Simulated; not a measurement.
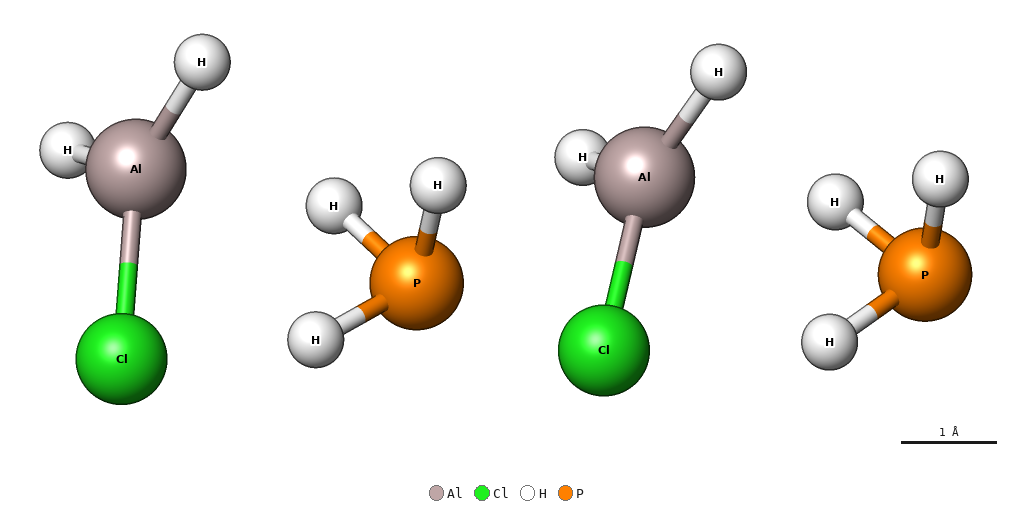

Two geometries of AlPH₅Cl, drawn at one scale. One is the start of a relaxation, the other its converged end. A ball-and-stick model, seen at a tilt.

Method: RKS B3LYP-D4/def2-SVP. (no spin polarisation; force threshold 0.03 eV/Å; at most 50 steps)

### Which geometry has the lower energy?

The right one is the relaxed one. The run was meant to prepare an end point of a later path (reaction) calculation, from a guessed geometry; whether the relaxed structure still is that end point isn't judged here. The largest move after the best rigid fit is that of the Cl atom, 0.29 Å. Largest moves by element: Cl 0.29 Å, H 0.15 Å, P 0.10 Å, Al 0.09 Å. Among the contacts that change: Al–Cl 2.199 → 2.124 Å, Al–P 3.479 → 3.444 Å, H–P 1.426 → 1.432 Å. Over 5 geometry steps the energy falls by 1.73 kcal/mol. Largest force component: 0.92 eV/Å at the start, 0.012 eV/Å at the end. The run took 10 s on 1 thread of Intel(R) Xeon(R) 6975P-C (Granite Rapids) (shared host), peak memory 0.17 GiB.

Limits of the set-up: the start holds two separate molecules, 2.6 Å apart at their closest, whose relative position is a soft coordinate.
